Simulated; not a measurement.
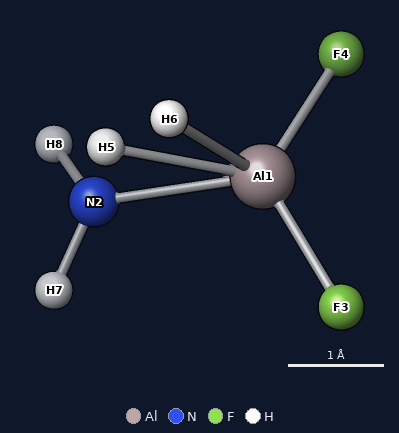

*The structure as given in the input (ball-and-stick view, seen at a tilt; atoms are numbered from 1 in the order of the input). Sticks mark near contacts.*

Run report: AlNH4F2, molecular dynamics (part 1 of 4)

System: AlNH4F2.
Method: UKS revPBE/6-31G*.

It belongs to a series of runs on one base structure; here: dynamics from the highest image of the converged band. Figures and captions count atoms from 1; the log counts them from 0 in places.

The input
```yaml
crystal:
  periodic: [false, false, false]
  atoms:
    - { symbol: Al, position_ang: [-0.095814, -0.893584, 0.059557] }
    - { symbol: "N", position_ang: [0.544083, 0.868583, -0.241891] }
    - { symbol: F, position_ang: [-0.552384, -1.751495, -1.30144] }
    - { symbol: F, position_ang: [0.543145, -1.689387, 1.38441] }
    - { symbol: H, position_ang: [-0.800969, 0.778242, 0.308779] }
    - { symbol: H, position_ang: [-1.504582, 0.126777, 0.610679] }
    - { symbol: H, position_ang: [0.616923, 1.262824, -1.185593] }
    - { symbol: H, position_ang: [1.249598, 1.298141, 0.365599] }
magnetization:
  spin_polarized: true
basis:
  gaussian: { orbitals: "6-31G*" }
hamiltonian:
  xc: revpbe
md:
  timestep: 0.5
  n_steps: 200
  ensemble: nve
  temperature: 300.0
  initial_velocities: maxwell_boltzmann
  seed: 7757
```

Hardware: 2 threads of Intel Xeon (Granite Rapids), 16 GiB of memory available, shared host.

Launch command:
```bash
dft run input.yaml --threads 2 --pin off --max-ram 3072MiB --backend cpu --events-out ev --progress --plain --runs-dir out
```

What the program printed
```
Engine: dft, x86_64-unknown-linux-gnu
Functional definition: revPBE
  parameter kappa = 1.245
  parameter beta = 0.06672455060314922
  exchange = pbe_x(kappa = kappa, mu = beta*pi^2/3)
  correlation = pbe_c(beta = beta)
824 factors; their error is unknown
mean field evaluation 1: about -13575.0105 eV, gradient 5.3e1 eV
mean field evaluation 2: about -13541.1588 eV, gradient 1.0e2 eV
mean field evaluation 4: about -13584.7362 eV, gradient 3.5e0 eV
mean field evaluation 8: about -13584.8075 eV, gradient 1.6e-1 eV
mean field evaluation 16: about -13584.7746 eV, gradient 1.6e-4 eV
mean field -13584.77458970 eV, -499.2312580805 hartree, gradient 7.4e-6 eV, S^2 0.000000; 0 other end points of the search recorded, 0 dependent functions left out
the calculation of the forces begins
reference -13584.77465062 eV, -499.2312603195 hartree; 21, 21 occupied and 51, 51 virtual orbitals, 824 factors
md step     0: t =     0.00 fs  T =   300.0 K  F+E_penalty+E_count = -13584.77458970 eV  E_kin = 0.232668 eV  conserved = -13584.54192170 eV  (29 SCF iters)
these checks for a lower state are left out or cut short: starts, cluster_reference, orbital_swaps, neighbouring_geometries, increment
824 factors; their error is unknown
mean field -13584.76987323 eV, -499.2310847534 hartree, gradient 2.3e-5 eV, S^2 0.000000; 0 other end points of the search recorded, 0 dependent functions left out
the calculation of the forces begins
reference -13584.76993429 eV, -499.2310869973 hartree; 21, 21 occupied and 51, 51 virtual orbitals, 824 factors
md step     1: t =     0.50 fs  T =   294.0 K  F+E_penalty+E_count = -13584.76987323 eV  E_kin = 0.228029 eV  conserved = -13584.54184450 eV  (29 SCF iters)
[... from here on the SCF iterations and repeated set-up lines of each step are left out, up to the last step ...]
md step     2: t =     1.00 fs  T =   277.8 K  F+E_penalty+E_count = -13584.75709871 eV  E_kin = 0.215486 eV  conserved = -13584.54161243 eV  (29 SCF iters)
md step     3: t =     1.50 fs  T =   256.1 K  F+E_penalty+E_count = -13584.73990094 eV  E_kin = 0.198587 eV  conserved = -13584.54131436 eV  (29 SCF iters)
md step     4: t =     2.00 fs  T =   234.5 K  F+E_penalty+E_count = -13584.72290960 eV  E_kin = 0.181831 eV  conserved = -13584.54107863 eV  (29 SCF iters)
md step     5: t =     2.50 fs  T =   217.6 K  F+E_penalty+E_count = -13584.70979456 eV  E_kin = 0.168791 eV  conserved = -13584.54100311 eV  (28 SCF iters)
md step     6: t =     3.00 fs  T =   207.2 K  F+E_penalty+E_count = -13584.70179318 eV  E_kin = 0.160699 eV  conserved = -13584.54109372 eV  (30 SCF iters)
md step     7: t =     3.50 fs  T =   201.6 K  F+E_penalty+E_count = -13584.69760389 eV  E_kin = 0.156338 eV  conserved = -13584.54126618 eV  (30 SCF iters)
md step     8: t =     4.00 fs  T =   197.6 K  F+E_penalty+E_count = -13584.69463911 eV  E_kin = 0.153235 eV  conserved = -13584.54140461 eV  (30 SCF iters)
md step     9: t =     4.50 fs  T =   192.6 K  F+E_penalty+E_count = -13584.69077795 eV  E_kin = 0.149347 eV  conserved = -13584.54143047 eV  (30 SCF iters)
md step    10: t =     5.00 fs  T =   186.0 K  F+E_penalty+E_count = -13584.68559610 eV  E_kin = 0.144264 eV  conserved = -13584.54133182 eV  (30 SCF iters)
md step    11: t =     5.50 fs  T =   179.8 K  F+E_penalty+E_count = -13584.68058340 eV  E_kin = 0.139429 eV  conserved = -13584.54115421 eV  (29 SCF iters)
md step    12: t =     6.00 fs  T =   177.3 K  F+E_penalty+E_count = -13584.67848534 eV  E_kin = 0.137520 eV  conserved = -13584.54096515 eV  (30 SCF iters)
md step    13: t =     6.50 fs  T =   182.4 K  F+E_penalty+E_count = -13584.68225742 eV  E_kin = 0.141431 eV  conserved = -13584.54082666 eV  (30 SCF iters)
md step    14: t =     7.00 fs  T =   197.7 K  F+E_penalty+E_count = -13584.69408314 eV  E_kin = 0.153305 eV  conserved = -13584.54077805 eV  (30 SCF iters)
md step    15: t =     7.50 fs  T =   224.2 K  F+E_penalty+E_count = -13584.71473618 eV  E_kin = 0.173905 eV  conserved = -13584.54083104 eV  (30 SCF iters)
md step    16: t =     8.00 fs  T =   261.0 K  F+E_penalty+E_count = -13584.74338983 eV  E_kin = 0.202420 eV  conserved = -13584.54097030 eV  (30 SCF iters)
md step    17: t =     8.50 fs  T =   305.2 K  F+E_penalty+E_count = -13584.77787656 eV  E_kin = 0.236719 eV  conserved = -13584.54115737 eV  (29 SCF iters)
md step    18: t =     9.00 fs  T =   353.3 K  F+E_penalty+E_count = -13584.81533514 eV  E_kin = 0.273996 eV  conserved = -13584.54133912 eV  (29 SCF iters)
md step    19: t =     9.50 fs  T =   401.8 K  F+E_penalty+E_count = -13584.85309684 eV  E_kin = 0.311630 eV  conserved = -13584.54146652 eV  (28 SCF iters)
md step    20: t =    10.00 fs  T =   448.7 K  F+E_penalty+E_count = -13584.88950914 eV  E_kin = 0.347985 eV  conserved = -13584.54152457 eV  (29 SCF iters)
md step    21: t =    10.50 fs  T =   493.4 K  F+E_penalty+E_count = -13584.92423033 eV  E_kin = 0.382666 eV  conserved = -13584.54156386 eV  (29 SCF iters)
md step    22: t =    11.00 fs  T =   536.2 K  F+E_penalty+E_count = -13584.95753032 eV  E_kin = 0.415825 eV  conserved = -13584.54170497 eV  (29 SCF iters)
md step    23: t =    11.50 fs  T =   575.7 K  F+E_penalty+E_count = -13584.98858486 eV  E_kin = 0.446513 eV  conserved = -13584.54207169 eV  (29 SCF iters)
md step    24: t =    12.00 fs  T =   607.5 K  F+E_penalty+E_count = -13585.01379313 eV  E_kin = 0.471154 eV  conserved = -13584.54263899 eV  (29 SCF iters)
md step    25: t =    12.50 fs  T =   624.3 K  F+E_penalty+E_count = -13585.02729473 eV  E_kin = 0.484214 eV  conserved = -13584.54308050 eV  (29 SCF iters)
md step    26: t =    13.00 fs  T =   622.5 K  F+E_penalty+E_count = -13585.02563981 eV  E_kin = 0.482790 eV  conserved = -13584.54284941 eV  (29 SCF iters)
md step    27: t =    13.50 fs  T =   610.4 K  F+E_penalty+E_count = -13585.01506793 eV  E_kin = 0.473369 eV  conserved = -13584.54169901 eV  (29 SCF iters)
md step    28: t =    14.00 fs  T =   610.7 K  F+E_penalty+E_count = -13585.01394637 eV  E_kin = 0.473630 eV  conserved = -13584.54031649 eV  (29 SCF iters)
md step    29: t =    14.50 fs  T =   647.8 K  F+E_penalty+E_count = -13585.04238425 eV  E_kin = 0.502374 eV  conserved = -13584.54000978 eV  (29 SCF iters)
md step    30: t =    15.00 fs  T =   726.0 K  F+E_penalty+E_count = -13585.10429368 eV  E_kin = 0.563030 eV  conserved = -13584.54126331 eV  (30 SCF iters)
md step    31: t =    15.50 fs  T =   822.7 K  F+E_penalty+E_count = -13585.18112275 eV  E_kin = 0.638032 eV  conserved = -13584.54309028 eV  (30 SCF iters)
md step    32: t =    16.00 fs  T =   904.3 K  F+E_penalty+E_count = -13585.24552827 eV  E_kin = 0.701327 eV  conserved = -13584.54420151 eV  (30 SCF iters)
md step    33: t =    16.50 fs  T =   948.5 K  F+E_penalty+E_count = -13585.27976662 eV  E_kin = 0.735581 eV  conserved = -13584.54418518 eV  (30 SCF iters)
md step    34: t =    17.00 fs  T =   953.0 K  F+E_penalty+E_count = -13585.28250007 eV  E_kin = 0.739082 eV  conserved = -13584.54341775 eV  (30 SCF iters)
md step    35: t =    17.50 fs  T =   930.5 K  F+E_penalty+E_count = -13585.26411697 eV  E_kin = 0.721678 eV  conserved = -13584.54243892 eV  (30 SCF iters)
md step    36: t =    18.00 fs  T =   899.2 K  F+E_penalty+E_count = -13585.23895641 eV  E_kin = 0.697362 eV  conserved = -13584.54159442 eV  (30 SCF iters)
md step    37: t =    18.50 fs  T =   875.4 K  F+E_penalty+E_count = -13585.21990895 eV  E_kin = 0.678903 eV  conserved = -13584.54100608 eV  (30 SCF iters)
md step    38: t =    19.00 fs  T =   871.1 K  F+E_penalty+E_count = -13585.21624416 eV  E_kin = 0.675580 eV  conserved = -13584.54066420 eV  (29 SCF iters)
md step    39: t =    19.50 fs  T =   893.5 K  F+E_penalty+E_count = -13585.23347913 eV  E_kin = 0.692958 eV  conserved = -13584.54052146 eV  (28 SCF iters)
md step    40: t =    20.00 fs  T =   945.6 K  F+E_penalty+E_count = -13585.27392133 eV  E_kin = 0.733365 eV  conserved = -13584.54055671 eV  (30 SCF iters)
md step    41: t =    20.50 fs  T =  1026.5 K  F+E_penalty+E_count = -13585.33689840 eV  E_kin = 0.796085 eV  conserved = -13584.54081329 eV  (29 SCF iters)
md step    42: t =    21.00 fs  T =  1130.4 K  F+E_penalty+E_count = -13585.41812008 eV  E_kin = 0.876719 eV  conserved = -13584.54140060 eV  (29 SCF iters)
md step    43: t =    21.50 fs  T =  1245.2 K  F+E_penalty+E_count = -13585.50820066 eV  E_kin = 0.965761 eV  conserved = -13584.54243956 eV  (29 SCF iters)
md step    44: t =    22.00 fs  T =  1350.4 K  F+E_penalty+E_count = -13585.59126033 eV  E_kin = 1.047339 eV  conserved = -13584.54392170 eV  (29 SCF iters)
md step    45: t =    22.50 fs  T =  1418.7 K  F+E_penalty+E_count = -13585.64579076 eV  E_kin = 1.100313 eV  conserved = -13584.54547747 eV  (29 SCF iters)
md step    46: t =    23.00 fs  T =  1424.6 K  F+E_penalty+E_count = -13585.65108930 eV  E_kin = 1.104900 eV  conserved = -13584.54618932 eV  (28 SCF iters)
md step    47: t =    23.50 fs  T =  1362.1 K  F+E_penalty+E_count = -13585.60128333 eV  E_kin = 1.056381 eV  conserved = -13584.54490206 eV  (29 SCF iters)
md step    48: t =    24.00 fs  T =  1262.8 K  F+E_penalty+E_count = -13585.52094259 eV  E_kin = 0.979372 eV  conserved = -13584.54157061 eV  (28 SCF iters)
md step    49: t =    24.50 fs  T =  1191.6 K  F+E_penalty+E_count = -13585.46267744 eV  E_kin = 0.924121 eV  conserved = -13584.53855693 eV  (28 SCF iters)
md step    50: t =    25.00 fs  T =  1202.7 K  F+E_penalty+E_count = -13585.47158276 eV  E_kin = 0.932766 eV  conserved = -13584.53881670 eV  (30 SCF iters)
md step    51: t =    25.50 fs  T =  1292.1 K  F+E_penalty+E_count = -13585.54414348 eV  E_kin = 1.002080 eV  conserved = -13584.54206375 eV  (30 SCF iters)
md step    52: t =    26.00 fs  T =  1401.4 K  F+E_penalty+E_count = -13585.63209020 eV  E_kin = 1.086887 eV  conserved = -13584.54520330 eV  (30 SCF iters)
md step    53: t =    26.50 fs  T =  1469.2 K  F+E_penalty+E_count = -13585.68570268 eV  E_kin = 1.139479 eV  conserved = -13584.54622355 eV  (30 SCF iters)
md step    54: t =    27.00 fs  T =  1469.2 K  F+E_penalty+E_count = -13585.68483057 eV  E_kin = 1.139429 eV  conserved = -13584.54540126 eV  (30 SCF iters)
md step    55: t =    27.50 fs  T =  1410.5 K  F+E_penalty+E_count = -13585.63778791 eV  E_kin = 1.093945 eV  conserved = -13584.54384295 eV  (30 SCF iters)
md step    56: t =    28.00 fs  T =  1320.0 K  F+E_penalty+E_count = -13585.56605752 eV  E_kin = 1.023720 eV  conserved = -13584.54233713 eV  (30 SCF iters)
md step    57: t =    28.50 fs  T =  1226.0 K  F+E_penalty+E_count = -13585.49200888 eV  E_kin = 0.950824 eV  conserved = -13584.54118537 eV  (30 SCF iters)
md step    58: t =    29.00 fs  T =  1151.5 K  F+E_penalty+E_count = -13585.43347566 eV  E_kin = 0.893057 eV  conserved = -13584.54041867 eV  (30 SCF iters)
md step    59: t =    29.50 fs  T =  1112.2 K  F+E_penalty+E_count = -13585.40260168 eV  E_kin = 0.862599 eV  conserved = -13584.54000299 eV  (28 SCF iters)
md step    60: t =    30.00 fs  T =  1116.6 K  F+E_penalty+E_count = -13585.40596008 eV  E_kin = 0.866013 eV  conserved = -13584.53994674 eV  (30 SCF iters)
md step    61: t =    30.50 fs  T =  1165.5 K  F+E_penalty+E_count = -13585.44426439 eV  E_kin = 0.903937 eV  conserved = -13584.54032747 eV  (30 SCF iters)
md step    62: t =    31.00 fs  T =  1250.7 K  F+E_penalty+E_count = -13585.51122997 eV  E_kin = 0.969973 eV  conserved = -13584.54125737 eV  (30 SCF iters)
md step    63: t =    31.50 fs  T =  1353.0 K  F+E_penalty+E_count = -13585.59214722 eV  E_kin = 1.049365 eV  conserved = -13584.54278246 eV  (30 SCF iters)
md step    64: t =    32.00 fs  T =  1442.9 K  F+E_penalty+E_count = -13585.66377453 eV  E_kin = 1.119082 eV  conserved = -13584.54469266 eV  (30 SCF iters)
md step    65: t =    32.50 fs  T =  1485.6 K  F+E_penalty+E_count = -13585.69841107 eV  E_kin = 1.152140 eV  conserved = -13584.54627063 eV  (30 SCF iters)
md step    66: t =    33.00 fs  T =  1456.1 K  F+E_penalty+E_count = -13585.67550848 eV  E_kin = 1.129256 eV  conserved = -13584.54625296 eV  (30 SCF iters)
md step    67: t =    33.50 fs  T =  1362.2 K  F+E_penalty+E_count = -13585.60012651 eV  E_kin = 1.056445 eV  conserved = -13584.54368154 eV  (30 SCF iters)
md step    68: t =    34.00 fs  T =  1256.7 K  F+E_penalty+E_count = -13585.51441508 eV  E_kin = 0.974664 eV  conserved = -13584.53975110 eV  (30 SCF iters)
md step    69: t =    34.50 fs  T =  1211.3 K  F+E_penalty+E_count = -13585.47740985 eV  E_kin = 0.939456 eV  conserved = -13584.53795381 eV  (30 SCF iters)
md step    70: t =    35.00 fs  T =  1257.4 K  F+E_penalty+E_count = -13585.51536921 eV  E_kin = 0.975224 eV  conserved = -13584.54014531 eV  (29 SCF iters)
md step    71: t =    35.50 fs  T =  1357.0 K  F+E_penalty+E_count = -13585.59639907 eV  E_kin = 1.052462 eV  conserved = -13584.54393756 eV  (29 SCF iters)
md step    72: t =    36.00 fs  T =  1439.9 K  F+E_penalty+E_count = -13585.66283910 eV  E_kin = 1.116731 eV  conserved = -13584.54610776 eV  (29 SCF iters)
md step    73: t =    36.50 fs  T =  1459.3 K  F+E_penalty+E_count = -13585.67773096 eV  E_kin = 1.131797 eV  conserved = -13584.54593410 eV  (31 SCF iters)
md step    74: t =    37.00 fs  T =  1410.7 K  F+E_penalty+E_count = -13585.63858400 eV  E_kin = 1.094120 eV  conserved = -13584.54446370 eV  (31 SCF iters)
md step    75: t =    37.50 fs  T =  1317.1 K  F+E_penalty+E_count = -13585.56430523 eV  E_kin = 1.021520 eV  conserved = -13584.54278572 eV  (30 SCF iters)
md step    76: t =    38.00 fs  T =  1209.0 K  F+E_penalty+E_count = -13585.47907766 eV  E_kin = 0.937644 eV  conserved = -13584.54143397 eV  (31 SCF iters)
md step    77: t =    38.50 fs  T =  1112.7 K  F+E_penalty+E_count = -13585.40345839 eV  E_kin = 0.862928 eV  conserved = -13584.54052994 eV  (30 SCF iters)
md step    78: t =    39.00 fs  T =  1046.5 K  F+E_penalty+E_count = -13585.35168202 eV  E_kin = 0.811647 eV  conserved = -13584.54003491 eV  (27 SCF iters)
md step    79: t =    39.50 fs  T =  1021.0 K  F+E_penalty+E_count = -13585.33171069 eV  E_kin = 0.791811 eV  conserved = -13584.53989945 eV  (30 SCF iters)
md step    80: t =    40.00 fs  T =  1038.8 K  F+E_penalty+E_count = -13585.34573525 eV  E_kin = 0.805616 eV  conserved = -13584.54011964 eV  (31 SCF iters)
md step    81: t =    40.50 fs  T =  1095.3 K  F+E_penalty+E_count = -13585.39018451 eV  E_kin = 0.849442 eV  conserved = -13584.54074217 eV  (30 SCF iters)
md step    82: t =    41.00 fs  T =  1177.6 K  F+E_penalty+E_count = -13585.45515098 eV  E_kin = 0.913321 eV  conserved = -13584.54183007 eV  (30 SCF iters)
md step    83: t =    41.50 fs  T =  1264.2 K  F+E_penalty+E_count = -13585.52380621 eV  E_kin = 0.980436 eV  conserved = -13584.54336976 eV  (30 SCF iters)
md step    84: t =    42.00 fs  T =  1325.7 K  F+E_penalty+E_count = -13585.57328661 eV  E_kin = 1.028198 eV  conserved = -13584.54508866 eV  (30 SCF iters)
md step    85: t =    42.50 fs  T =  1332.6 K  F+E_penalty+E_count = -13585.57976073 eV  E_kin = 1.033535 eV  conserved = -13584.54622599 eV  (30 SCF iters)
md step    86: t =    43.00 fs  T =  1270.0 K  F+E_penalty+E_count = -13585.53053934 eV  E_kin = 0.984939 eV  conserved = -13584.54559986 eV  (30 SCF iters)
md step    87: t =    43.50 fs  T =  1158.1 K  F+E_penalty+E_count = -13585.44084000 eV  E_kin = 0.898209 eV  conserved = -13584.54263145 eV  (30 SCF iters)
md step    88: t =    44.00 fs  T =  1057.6 K  F+E_penalty+E_count = -13585.35925908 eV  E_kin = 0.820230 eV  conserved = -13584.53902886 eV  (30 SCF iters)
md step    89: t =    44.50 fs  T =  1034.3 K  F+E_penalty+E_count = -13585.34031450 eV  E_kin = 0.802145 eV  conserved = -13584.53816978 eV  (30 SCF iters)
md step    90: t =    45.00 fs  T =  1103.2 K  F+E_penalty+E_count = -13585.39659288 eV  E_kin = 0.855562 eV  conserved = -13584.54103075 eV  (30 SCF iters)
md step    91: t =    45.50 fs  T =  1212.9 K  F+E_penalty+E_count = -13585.48544571 eV  E_kin = 0.940671 eV  conserved = -13584.54477499 eV  (30 SCF iters)
md step    92: t =    46.00 fs  T =  1291.7 K  F+E_penalty+E_count = -13585.54834373 eV  E_kin = 1.001779 eV  conserved = -13584.54656491 eV  (30 SCF iters)
md step    93: t =    46.50 fs  T =  1298.3 K  F+E_penalty+E_count = -13585.55302892 eV  E_kin = 1.006944 eV  conserved = -13584.54608516 eV  (30 SCF iters)
md step    94: t =    47.00 fs  T =  1234.0 K  F+E_penalty+E_count = -13585.50149872 eV  E_kin = 0.957056 eV  conserved = -13584.54444278 eV  (30 SCF iters)
md step    95: t =    47.50 fs  T =  1125.4 K  F+E_penalty+E_count = -13585.41549539 eV  E_kin = 0.872846 eV  conserved = -13584.54264934 eV  (31 SCF iters)
md step    96: t =    48.00 fs  T =  1005.7 K  F+E_penalty+E_count = -13585.32118508 eV  E_kin = 0.779992 eV  conserved = -13584.54119304 eV  (28 SCF iters)
md step    97: t =    48.50 fs  T =   903.4 K  F+E_penalty+E_count = -13585.24085392 eV  E_kin = 0.700652 eV  conserved = -13584.54020176 eV  (30 SCF iters)
md step    98: t =    49.00 fs  T =   838.7 K  F+E_penalty+E_count = -13585.19012896 eV  E_kin = 0.650466 eV  conserved = -13584.53966306 eV  (31 SCF iters)
md step    99: t =    49.50 fs  T =   822.8 K  F+E_penalty+E_count = -13585.17764799 eV  E_kin = 0.638100 eV  conserved = -13584.53954754 eV  (30 SCF iters)
md step   100: t =    50.00 fs  T =   858.0 K  F+E_penalty+E_count = -13585.20526280 eV  E_kin = 0.665407 eV  conserved = -13584.53985531 eV  (32 SCF iters)
md step   101: t =    50.50 fs  T =   937.9 K  F+E_penalty+E_count = -13585.26799624 eV  E_kin = 0.727375 eV  conserved = -13584.54062113 eV  (31 SCF iters)
md step   102: t =    51.00 fs  T =  1046.7 K  F+E_penalty+E_count = -13585.35366418 eV  E_kin = 0.811781 eV  conserved = -13584.54188303 eV  (30 SCF iters)
md step   103: t =    51.50 fs  T =  1159.3 K  F+E_penalty+E_count = -13585.44269703 eV  E_kin = 0.899112 eV  conserved = -13584.54358513 eV  (31 SCF iters)
md step   104: t =    52.00 fs  T =  1243.4 K  F+E_penalty+E_count = -13585.50970354 eV  E_kin = 0.964323 eV  conserved = -13584.54538047 eV  (31 SCF iters)
md step   105: t =    52.50 fs  T =  1267.8 K  F+E_penalty+E_count = -13585.52963708 eV  E_kin = 0.983226 eV  conserved = -13584.54641090 eV  (31 SCF iters)
md step   106: t =    53.00 fs  T =  1219.4 K  F+E_penalty+E_count = -13585.49117851 eV  E_kin = 0.945701 eV  conserved = -13584.54547764 eV  (30 SCF iters)
```

Run time: the revPBE/6-31G* dynamics run behind this (8 atoms in its input) took 2.9 min (wall time) on 2 threads of Intel Xeon 6975P-C (Granite Rapids). The machine was shared, so the time is rough. The program was a development build.
